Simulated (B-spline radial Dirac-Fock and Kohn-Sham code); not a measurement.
The ion Mt¹¹⁺, configuration [Rn] 5f12. Computed with a B-spline radial code: Thomson × f² and Klein–Nishina × S on Dirac–Fock densities, without anomalous dispersion.

Predict the main features of the following plot. Coherent and incoherent photon scattering cross sections against photon energy, computed at the marked points and joined by straight lines.

Coherent scattering falls from 6300 b at 1.00 keV to 158 b at 100 keV. Incoherent scattering is largest at 100 keV among the points computed (38.0 b).

The computed plot:

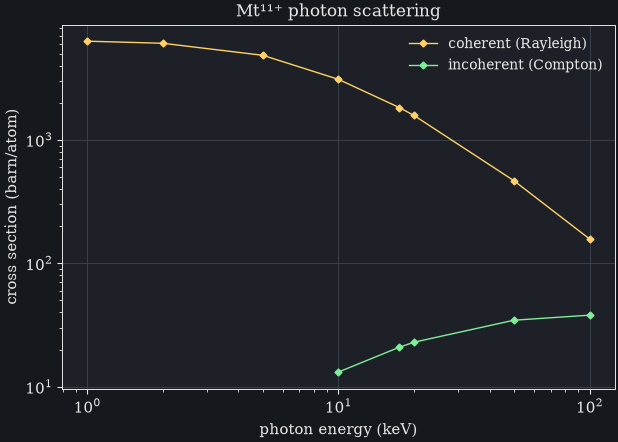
